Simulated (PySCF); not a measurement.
**Run report: H$_{2}$O (charge +1), geometry relaxation**

System: H$_{2}$O, charge +1, multiplicity 2.
Method: PBE0/def2-TZVP, UKS (PySCF 2.14.0).

The atoms were displaced at random from an optimised geometry. The geometry is that of the parent species in another charge or spin state.

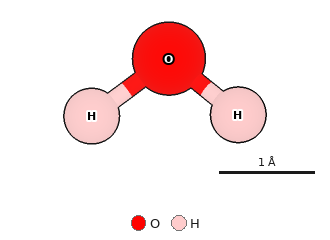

*The structure as given in the input (ball-and-stick view, seen at a tilt).*

Bond lengths as drawn: H–O 0.96 to 1.02 Å.

The input (input.py)
```python
from pyscf import gto, dft, symm
from pyscf.hessian import thermo
from pyscf.geomopt.geometric_solver import kernel as optimise

mol = gto.Mole()
mol.atom = '''
O     -0.558289     0.421600    -0.259214
H      0.934604     0.983160     0.618230
H     -0.341628    -1.483461    -0.317238
'''
mol.verbose = 3
mol.max_memory = 1860
mol.basis = 'def2-tzvp'
mol.charge = 1
mol.unit = 'bohr'
mol.spin = 1
mol.build()

mf = dft.UKS(mol)
mf.xc = 'pbe0'
mf.conv_tol = 1e-10
mf.grids.level = 4
mf = mf.newton()
converged, mol_eq = optimise(mf, maxsteps=80)
print('converged:', converged)
print(mol_eq.tostring())

mf.reset(mol_eq)
mol = mol_eq
mf.kernel()
etot = mf.e_tot
print('E = %.10f Eh' % etot)
hess = mf.Hessian().kernel()
modes = thermo.harmonic_analysis(mol, hess)
thermo.dump_normal_mode(mol, modes)
symm.geom.TOLERANCE = 1e-3  # for the symmetry number
th = thermo.thermo(mf, modes['freq_au'], 298.15, 101325)
thermo.dump_thermo(mol, th)
```

Launched with:
```bash
OMP_NUM_THREADS=1 python input.py
```

Log
```
#|     Arguments passed to driver run_optimizer():      |#
customengine              <pyscf.geomopt.geometric_solver.PySCFEngine object>
maxiter                   80
----------------------------------------------------------
Custom engine selected.
Bonds will be generated from interatomic distances less than 1.20 times sum of covalent radii
9 internal coordinates being used (instead of 9 Cartesians)
Internal coordinate system (atoms numbered from 1):
Distance 1-2
Distance 1-3
Angle 2-1-3
Translation-X 1-3
Translation-Y 1-3
Translation-Z 1-3
Rotation-A 1-3
Rotation-B 1-3
Rotation-C 1-3
<class 'geometric.internal.Distance'> : 2
<class 'geometric.internal.Angle'> : 1
<class 'geometric.internal.TranslationX'> : 1
<class 'geometric.internal.TranslationY'> : 1
<class 'geometric.internal.TranslationZ'> : 1
<class 'geometric.internal.RotationA'> : 1
<class 'geometric.internal.RotationB'> : 1
<class 'geometric.internal.RotationC'> : 1
> ===== Optimization Info: ====
> Job type: Energy minimization
> Maximum number of optimization cycles: 80
> Initial / maximum trust radius (Angstrom): 0.100 / 0.300
> Convergence Criteria:
> Will converge when all 5 criteria are reached:
>  |Delta-E| < 1.00e-06
>  RMS-Grad  < 3.00e-04
>  Max-Grad  < 4.50e-04
>  RMS-Disp  < 1.20e-03
>  Max-Disp  < 1.80e-03
> === End Optimization Info ===

Geometry optimization cycle 1
Cartesian coordinates (Angstrom)
 Atom        New coordinates             dX        dY        dZ
   O  -0.295434   0.223101  -0.137170    0.000000 -0.000000  0.000000
   H   0.494571   0.520266   0.327153    0.000000  0.000000 -0.000000
   H  -0.180782  -0.785014  -0.167875    0.000000  0.000000  0.000000

WARN: HOMO -0.425881133388131 >= LUMO -0.42588113338816

converged SCF energy = -75.9185904107117  <S^2> = 0.75304091  2S+1 = 2.0030386
--------------- SecondOrderUKS_Scanner gradients ---------------
         x                y                z
0 O     0.0202594223     0.0260999380     0.0136300814
1 H    -0.0288357426    -0.0210620867    -0.0179020349
2 H     0.0085780047    -0.0050366196     0.0042706344
----------------------------------------------
cycle 1: E = -75.9185904107  dE = -75.9186  norm(grad) = 0.0546828
Step    0 : Gradient = 3.157e-02/3.994e-02 (rms/max) Energy = -75.9185904107
Hessian Eigenvalues: 5.00000e-02 5.00000e-02 5.00000e-02 ... 1.60000e-01 4.51327e-01 5.47626e-01

Geometry optimization cycle 2
Cartesian coordinates (Angstrom)
 Atom        New coordinates             dX        dY        dZ
   O  -0.285314   0.197398  -0.133946    0.010120 -0.025703  0.003224
   H   0.513447   0.567572   0.342032    0.018876  0.047306  0.014878
   H  -0.209831  -0.806656  -0.185936   -0.029049 -0.021642 -0.018060
converged SCF energy = -75.9210283489655  <S^2> = 0.7531368  2S+1 = 2.0031343
--------------- SecondOrderUKS_Scanner gradients ---------------
         x                y                z
0 O     0.0012788791     0.0045114950     0.0011259042
1 H    -0.0018413495    -0.0012547299    -0.0011355724
2 H     0.0005641275    -0.0032550143     0.0000077848
----------------------------------------------
cycle 2: E = -75.921028349  dE = -0.00243794  norm(grad) = 0.00635804
Step    1 : Displace = 4.174e-02/5.307e-02 (rms/max) Trust = 1.000e-01 (=) Grad = 3.671e-03/4.823e-03 (rms/max) E (change) = -75.9210283490 (-2.438e-03) Quality = 1.031
Hessian Eigenvalues: 5.00000e-02 5.00000e-02 5.00000e-02 ... 1.58279e-01 4.38072e-01 5.34937e-01

Geometry optimization cycle 3
Cartesian coordinates (Angstrom)
 Atom        New coordinates             dX        dY        dZ
   O  -0.285119   0.194477  -0.134073    0.000195 -0.002921 -0.000126
   H   0.514396   0.569282   0.342758    0.000950  0.001710  0.000726
   H  -0.211032  -0.805504  -0.186471   -0.001201  0.001151 -0.000536
converged SCF energy = -75.9210509162734  <S^2> = 0.75313279  2S+1 = 2.0031303
--------------- SecondOrderUKS_Scanner gradients ---------------
         x                y                z
0 O     0.0001466183     0.0003105382     0.0001083737
1 H    -0.0001844168    -0.0001183199    -0.0001139290
2 H     0.0000395306    -0.0001903441     0.0000036700
----------------------------------------------
cycle 3: E = -75.9210509163  dE = -2.25673e-05  norm(grad) = 0.000477987
Step    2 : Displace = 2.308e-03/2.931e-03 (rms/max) Trust = 1.414e-01 (+) Grad = 2.760e-04/3.601e-04 (rms/max) E (change) = -75.9210509163 (-2.257e-05) Quality = 1.074
Hessian Eigenvalues: 4.99993e-02 5.00000e-02 5.00000e-02 ... 1.56598e-01 4.15419e-01 5.28641e-01

Geometry optimization cycle 4
Cartesian coordinates (Angstrom)
 Atom        New coordinates             dX        dY        dZ
   O  -0.285140   0.194225  -0.134070   -0.000021 -0.000252  0.000003
   H   0.514474   0.569453   0.342859    0.000078  0.000171  0.000101
   H  -0.211148  -0.805488  -0.186510   -0.000116  0.000016 -0.000039
converged SCF energy = -75.9210510438648  <S^2> = 0.7531328  2S+1 = 2.0031303
--------------- SecondOrderUKS_Scanner gradients ---------------
         x                y                z
0 O     0.0000166833    -0.0000055565     0.0000073025
1 H    -0.0000130122    -0.0000040271    -0.0000085258
2 H    -0.0000019312     0.0000114681    -0.0000006608
----------------------------------------------
cycle 4: E = -75.9210510439  dE = -1.27591e-07  norm(grad) = 2.75034e-05
```

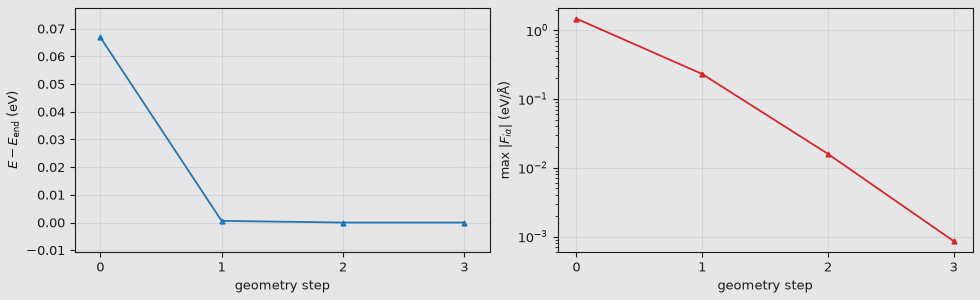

*Progress of the relaxation, step by step (steps are counted from 0).*

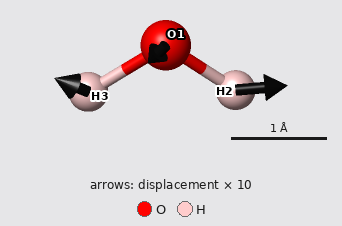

*The starting structure with the displacements as black arrows, magnified 10 times (ball-and-stick view, seen at a tilt). The two geometries are laid on each other by the best rigid fit.*

The largest move after the best rigid fit is that of H2, 0.055 Å. By element the largest moves are H 0.055 Å, O 0.031 Å. Among the contacts that change: O1–H2 0.963 → 1.004 Å, O1–H3 1.015 → 1.004 Å. Among the angles that change: H2–O1–H3 103.2° → 109.8°. The energy falls by 0.067 eV in 3 geometry steps. The largest force component goes from 1.5 to 0.00086 eV/Å. (Atoms are counted from 1 in the order of the input.)

```
Step    3 : Displace = 2.002e-04/2.275e-04 (rms/max) Trust = 2.000e-01 (+) Grad = 1.588e-05/1.904e-05 (rms/max) E (change) = -75.9210510439 (-1.276e-07) Quality = 1.001
Hessian Eigenvalues: 4.99993e-02 5.00000e-02 5.00000e-02 ... 1.56598e-01 4.15419e-01 5.28641e-01
Converged! =D

converged: True
O          -0.28514009        0.19422516       -0.13406993
H           0.51447406        0.56945301        0.34285857
H          -0.21114792       -0.80548808       -0.18650987

WARN: HOMO -0.422255420006174 >= LUMO -0.422255420006181

converged SCF energy = -75.9210510438714  <S^2> = 0.75313274  2S+1 = 2.0031303
E = -75.9210510439 Eh
Mode                                 0                   1                   2
Irrep
Freq [cm^-1]                     1440.2024           3376.0887           3422.8325
Reduced mass [au]                   1.0856              1.0428              1.0872
Force const [Dyne/A]                1.3267              7.0029              7.5048
Char temp [K]                    2072.1306           4857.4400           4924.6939
Normal mode                   x     y     z       x     y     z       x     y     z
       0   O                -0.05  0.04 -0.03    0.04 -0.03  0.02    0.03  0.06  0.02
       1   H                 0.24 -0.63  0.07   -0.54 -0.28 -0.32   -0.54 -0.25 -0.32
       2   H                 0.59  0.04  0.33   -0.03  0.69  0.05    0.05 -0.67 -0.04
temperature 298.1500 [K]
pressure 101325.00 [Pa]
Rotational constants [GHz] 846.79930 371.76637 258.34595
Symmetry number 2
Zero-point energy (ZPE) 0.01877 [Eh]   49280.904 [J/mol]
                           tot       elec      trans        rot        vib
Entropy [J/mol/K]       195.310      5.763    144.804     44.679      0.063
Cv [J/mol/K]             25.329      0.000     12.472     12.472      0.386
Cp [J/mol/K]             33.644      0.000     20.786     12.472      0.386
Internal energy [J/mol]                      3718.434   3718.434  49297.442
Internal energy [Eh]   -75.89944  -75.92105
Enthalpy [J/mol]                             6197.391   3718.434  49297.442
Enthalpy [Eh]          -75.89850
Gibbs free energy [J/mol]                  -36975.931  -9602.648  49278.526
Gibbs free energy [Eh] -75.92068
```

Trajectory as extended XYZ (Å, eV, eV/Å), 4 frames, from step=0 to step=3
```
3
Properties=species:S:1:pos:R:3:forces:R:3 step=0 energy=-2065.85009
O    -0.2954    0.2231   -0.1372   -1.0418  -1.3421  -0.7009
H     0.4946    0.5203    0.3272    1.4828   1.0831   0.9206
H    -0.1808   -0.7850   -0.1679   -0.4411   0.2590  -0.2196
3
Properties=species:S:1:pos:R:3:forces:R:3 step=1 energy=-2065.91643
O    -0.2853    0.1974   -0.1339   -0.0658  -0.2320  -0.0579
H     0.5134    0.5676    0.3420    0.0947   0.0645   0.0584
H    -0.2098   -0.8067   -0.1859   -0.0290   0.1674  -0.0004
3
Properties=species:S:1:pos:R:3:forces:R:3 step=2 energy=-2065.91704
O    -0.2851    0.1945   -0.1341   -0.0075  -0.0160  -0.0056
H     0.5144    0.5693    0.3428    0.0095   0.0061   0.0059
H    -0.2110   -0.8055   -0.1865   -0.0020   0.0098  -0.0002
3
Properties=species:S:1:pos:R:3:forces:R:3 step=3 energy=-2065.91704
O    -0.2851    0.1942   -0.1341   -0.0009   0.0003  -0.0004
H     0.5145    0.5695    0.3429    0.0007   0.0002   0.0004
H    -0.2111   -0.8055   -0.1865    0.0001  -0.0006   0.0000
```

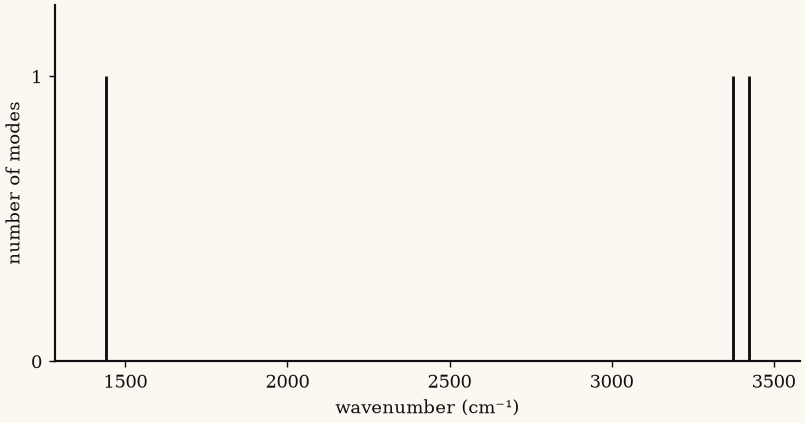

*Harmonic vibrational wavenumbers from the force constants; neighbouring modes closer than 9 cm⁻¹ are counted in one stick.*

3 modes from 1440 to 3423 cm⁻¹, none imaginary.

Key numbers

| quantity | value |
| --- | --- |
| outcome | converged |
| total energy | −75.921051 hartree |
| basis functions | 43 |
| ⟨S²⟩ | 0.753 |
| zero-point energy | 0.018770 hartree |
| wavenumbers, lowest and highest | 1440 and 3423 cm⁻¹ |
| hardware | 1 thread of Arm Neoverse V2, 24 GiB of memory available, shared host |
| wall time | 31 s |
| peak memory | 0.73 GiB |
